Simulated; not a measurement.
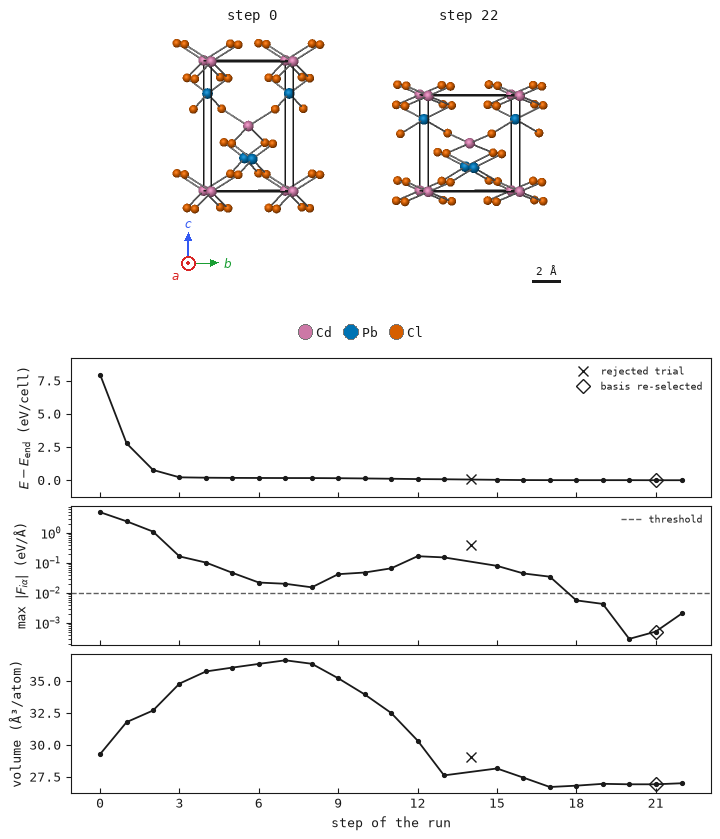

First and last geometry of a relaxation of a crystal of CdPbCl4 (built on the InPS4-82 type type), with the history of the run. The picture is a ball-and-stick view of the conventional cell (2 times the calculation's cell), seen from a free direction. Lengths and directions refer to the drawn axes.

These are results of DFT, PBEsol, plane waves, PAW, not measurements.

Input file:
```yaml
crystal:
  lattice:
    - [-3.02594065, 3.02594065, 4.79707769]
    - [3.02594065, -3.02594065, 4.79707769]
    - [3.02594065, 3.02594065, -4.79707769]
  atoms:
    - { symbol: Cd, position: [0.0, 0.0, 0.0] }
    - { symbol: Pb, position: [0.75, 0.25, 0.5] }
    - { symbol: Cl, position: [0.10132626, 0.56363308, 0.92688722] }
    - { symbol: Cl, position: [0.63674586, 0.17443904, 0.07311278] }
    - { symbol: Cl, position: [0.82556096, 0.89867374, 0.46230682] }
    - { symbol: Cl, position: [0.43636692, 0.36325414, 0.53769318] }
kpoints:
  mp_grid: { grid: [6, 6, 6] }
hamiltonian:
  xc: pbesol
scf:
  occupations: { method: fermi_dirac, width: 0.03 }
relax:
  f_tol: 0.01
  cell: {}
  max_steps: 120
output:
  write_density: true
  write_potential: true
  elf: true
  volumetric_format: npy
```

Run as
```bash
dft run input.yaml --threads 2 --pin off --max-ram 2211MiB --backend cpu --events-out ev --progress --plain --runs-dir out
```

Did the run converge, and what did it change?

Answer. The run was cut off at its time limit before the relaxation converged, so the last structure is only a point on the way. After 20 accepted moves (22 points after the start) the energy has fallen by 7.953 eV per cell of the calculation. The largest force component goes from 4.9 to 0.0021 eV/Å. Pressure: 22.00 GPa at the start and 0.02 GPa at the end. The line search rejected the trial step at point 14 of the run. At 1 point the geometry stayed and the basis and grid were re-selected for the new cell (energy shift of 4.2 meV per cell of the calculation at most each time). The largest moves relative to the cell, 0.71 Å, are those of Cl3, Cl4, Cl5 and Cl6. Cl3 goes roughly along [3 1 1]. Pb and Cd stay in place. The volume changes by −7.8 %, with a = b 6.052 → 6.771 Å (+11.9 %), c 9.594 → 7.067 Å (−26.3 %). Near-neighbour distances that change, for instance: Pb2–Cl3 2.160 → 2.879 Å, Cd1–Cl3 2.640 → 2.479 Å. Among the angles between lasting bonds that change: Cl3–Cd1–Cl4 123.2° → 146.0°, Cl3–Pb2–Cl4 116.2° → 137.5°, Cd1–Cl5–Pb2 106.7° → 90.6°. The space group stays I-4 (No. 82). The run took 9.3 min on 2 threads of Intel(R) Xeon(R) Processor @ 2.50GHz (Skylake/Cascade Lake), on a shared host, peak memory 0.63 GiB.
